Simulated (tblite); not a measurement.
# CH3F2NSi (SMILES FC1(F)N[SiH2]1) at GFN2-xTB

What is the vertical ionisation energy of CH3F2NSi at GFN2-xTB? Input form: a Python script.

Program for the calculation: tblite 0.8.0.

29 further runs of the same task are left out: 29 set aside as unsound or not needed.

**1. The structure to begin with**

The species is CH3F2NSi (8 atoms), meant as a singlet with charge 0. SMILES: `FC1(F)N[SiH2]1`. The coordinates come from a GFN2-xTB relaxation.

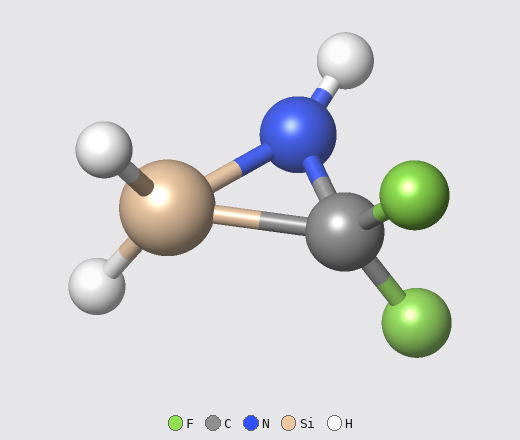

The structure, seen from a chosen angle (fluorine green, carbon grey, nitrogen blue, silicon light orange, hydrogen white).

**2. Energy and gradient at GFN2-xTB**

geom.xyz

```xyz
8

F      0.091780    -0.730010     1.843240
C      0.514300    -0.314860     0.612360
F      1.870470    -0.452530     0.646600
N      0.029090     0.925200     0.158360
Si    -0.591660    -0.256300    -0.919730
H      0.013680     1.808990     0.639380
H      0.027850    -0.259620    -2.228800
H     -1.955510    -0.720860    -0.751410
```

xtb_job.py

```python
import json
import numpy as np
from tblite.interface import Calculator
from tblite.interface import symbols_to_numbers

symbols = list(map(str, np.loadtxt("geom.xyz", skiprows=2, usecols=0, dtype=str, ndmin=1)))
numbers = np.array(symbols_to_numbers(symbols))
positions = np.loadtxt("geom.xyz", skiprows=2, usecols=(1, 2, 3), ndmin=2) / 0.52917721

xtb = Calculator("GFN2-xTB", numbers, positions, charge=0, uhf=0)
xtb.set("verbosity", 0)
xtb.set("accuracy", 0.1)
xtb.add("spin-polarization", 1.0)
sp = xtb.singlepoint()

print(f"total energy: {sp.get('energy') * 2625.4996:.8f} kJ/mol")
eps = np.atleast_2d(sp.get("orbital-energies")) * 27.211386
occ = np.atleast_2d(sp.get("orbital-occupations"))
filled = occ.sum(axis=0) if eps.shape[0] == 1 else occ[0]
homo = np.nonzero(filled > 0.5)[0].max()
print("  MO   occupation   energy/eV")
for i in range(max(0, homo - 4), min(eps.shape[1], homo + 5)):
    print(f"{i + 1:4d} {filled[i]:10.4f} {eps[0, i]:12.4f}")
mu = sp.get("dipole") * 2.541746
print(f"|mu|: {np.linalg.norm(mu):.4f} D, components " + " ".join(f"{c:.4f}" for c in mu))
q = sp.get("charges")
g = sp.get("gradient")
print("atom     charge      dE/dx        dE/dy        dE/dz   (Eh/bohr)")
for i, s in enumerate(symbols):
    print(f"{s:<2}{i + 1:<3} {q[i]:9.4f} {g[i, 0]:12.7f} {g[i, 1]:12.7f} {g[i, 2]:12.7f}")
print(f"gradient norm {np.linalg.norm(g):.6f} Eh/bohr")
out = {k: np.asarray(sp.get(k)).tolist() for k in ("energy", "gradient", "charges", "dipole", "orbital-energies", "orbital-occupations")}
out.update(symbols=symbols, positions=(positions * 0.529177210903).tolist())
json.dump(out, open("results.json", "w"))
```

On the command line:

```sh
$ python xtb_job.py
```

Output:

```text
total energy: -46632.00389271 kJ/mol
  MO   occupation   energy/eV
  11     1.0000     -13.1584
  12     1.0000     -12.8270
  13     1.0000     -12.5527
  14     1.0000     -11.3226
  15     1.0000     -10.6308
  16     0.0000      -6.7673
  17     0.0000      -5.6249
  18     0.0000      -4.1663
  19     0.0000      -4.0242
|mu|: 4.5089 D, components -2.8780 1.0158 -3.3189
atom     charge      dE/dx        dE/dy        dE/dz   (Eh/bohr)
F 1     -0.2539    0.0001448    0.0000450    0.0000323
C 2      0.2749    0.0000208    0.0001538   -0.0002720
F 3     -0.2477   -0.0002371   -0.0000577    0.0001406
N 4     -0.3418    0.0000154   -0.0005355   -0.0000885
Si5      0.4623    0.0000370    0.0001546    0.0001181
H 6      0.1682   -0.0001161    0.0001996    0.0001202
H 7     -0.0308   -0.0000656   -0.0000660   -0.0000699
H 8     -0.0312    0.0002010    0.0001060    0.0000192
gradient norm 0.000818 Eh/bohr
```

Run time: 0.59 s. Hardware: 1 thread of Intel Xeon at 2.50GHz (Skylake/Cascade Lake), shared host.

**3. The doublet cation, same level**

script.py

```python
# GFN2-xTB energy and gradient
import json
import numpy as np
from tblite.interface import Calculator
from tblite.interface import symbols_to_numbers

geometry = """
F      0.091780    -0.730010     1.843240
C      0.514300    -0.314860     0.612360
F      1.870470    -0.452530     0.646600
N      0.029090     0.925200     0.158360
Si    -0.591660    -0.256300    -0.919730
H      0.013680     1.808990     0.639380
H      0.027850    -0.259620    -2.228800
H     -1.955510    -0.720860    -0.751410
"""
lines = [l.split() for l in geometry.strip().splitlines()]
symbols = [l[0] for l in lines]
numbers = np.array(symbols_to_numbers(symbols))
positions = np.array([l[1:4] for l in lines], float) / 0.5291772

calculator = Calculator("GFN2-xTB", numbers, positions, charge=1, uhf=1)
calculator.set("accuracy", 0.1)
calculator.add("spin-polarization", 1.0)
result = calculator.singlepoint()

print(f"E(total): {result.get('energy'):.8f} Eh")
eps = np.atleast_2d(result.get("orbital-energies")) * 27.211386
occ = np.atleast_2d(result.get("orbital-occupations"))
filled = occ.sum(axis=0) if eps.shape[0] == 1 else occ[0]
homo = np.nonzero(filled > 0.5)[0].max()
print(f"HOMO {eps[0, homo]:.4f} eV")
if homo + 1 < eps.shape[1]:
    print(f"LUMO {eps[0, homo + 1]:.4f} eV, gap {eps[0, homo + 1] - eps[0, homo]:.4f} eV")
mu = result.get("dipole") * 2.541746
print(f"Dipole moment: {np.linalg.norm(mu):.4f} D, components " + " ".join(f"{c:.4f}" for c in mu))
q = result.get("charges")
g = result.get("gradient")
print("atom     charge      dE/dx        dE/dy        dE/dz   (Eh/bohr)")
for i, s in enumerate(symbols):
    print(f"{s:<2}{i + 1:<3} {q[i]:9.4f} {g[i, 0]:12.7f} {g[i, 1]:12.7f} {g[i, 2]:12.7f}")
print(f"gradient norm {np.linalg.norm(g):.6f} Eh/bohr")
out = {k: np.asarray(result.get(k)).tolist() for k in ("energy", "gradient", "charges", "dipole", "orbital-energies", "orbital-occupations")}
out.update(symbols=symbols, positions=(positions * 0.529177210903).tolist())
json.dump(out, open("results.json", "w"))
```

On the command line:

```sh
$ python script.py
```

Output:

```text
------------------------------------------------------------
  cycle        total energy    energy error   density error
------------------------------------------------------------
      1     -16.88215672955  -1.6984720E+01   2.2095079E-01
      2     -17.17722734261  -2.9507061E-01   2.2124518E-01
      3     -17.24058587848  -6.3358536E-02   1.6943355E-01
      4     -17.23194145220   8.6444263E-03   1.1871780E-01
      5     -17.24585804905  -1.3916597E-02   2.3821597E-02
      6     -17.24592804578  -6.9996730E-05   1.2921935E-02
      7     -17.24630607852  -3.7803274E-04   4.1499680E-03
      8     -17.24630153615   4.5423696E-06   2.8029415E-03
      9     -17.24632629684  -2.4760693E-05   8.9179352E-04
     10     -17.24632879560  -2.4987564E-06   3.1427705E-04
     11     -17.24632885748  -6.1882762E-08   1.0487940E-04
     12     -17.24632886758  -1.0097420E-08   2.9785601E-05
     13     -17.24632886871  -1.1374759E-09   6.2678929E-06
     14     -17.24632886875  -3.7442049E-11   1.8758466E-06
------------------------------------------------------------

 total:                                   0.018 sec
E(total): -17.24632887 Eh
HOMO -17.7035 eV
LUMO -13.3068 eV, gap 4.3967 eV
Dipole moment: 3.9352 D, components -2.4400 0.0118 -3.0874
atom     charge      dE/dx        dE/dy        dE/dz   (Eh/bohr)
F 1     -0.0992   -0.0049693   -0.0019062    0.0308488
C 2      0.3485   -0.0553679   -0.0344203   -0.0868008
F 3     -0.0875    0.0323502    0.0069650    0.0107284
N 4     -0.2476   -0.0083977    0.0349343    0.0043462
Si5      0.5994    0.0396887   -0.0114776    0.0518613
H 6      0.2914    0.0026928   -0.0020555   -0.0059100
H 7      0.1014   -0.0066580    0.0036504   -0.0007339
H 8      0.0935    0.0006612    0.0043100   -0.0043399
gradient norm 0.140796 Eh/bohr
```

Run time: 0.49 s. Hardware: 1 thread of Intel Xeon at 2.50GHz (Skylake/Cascade Lake), shared host.

**4. Results**

At GFN2-xTB:

| quantity | value |
| --- | --- |
| singlet CH3F2NSi: total energy | -17.76119 Eh |
| singlet CH3F2NSi: dipole moment | 4.51 D |
| singlet CH3F2NSi: HOMO energy | -10.63 eV |
| singlet CH3F2NSi: LUMO energy | -6.77 eV |
| singlet CH3F2NSi: HOMO–LUMO gap | 3.86 eV |
| singlet CH3F2NSi: largest force on an atom | 0.028 eV/Å |
| doublet cation: total energy | -17.24633 Eh |
| doublet cation: HOMO energy (as the program lists it) | -17.70 eV |
| doublet cation: LUMO energy (as the program lists it) | -13.31 eV |
| doublet cation: largest force on an atom | 5.582 eV/Å |
| vertical ionisation energy (to the doublet cation) | 14.010 eV |

In words: Removing an electron at fixed nuclei costs 14.01 eV (1352 kJ/mol). No empirical shift is applied, and without it xTB methods put this difference several eV too high. Mulliken charges (doublet cation) run from -0.25 on N4 to +0.60 on Si5.
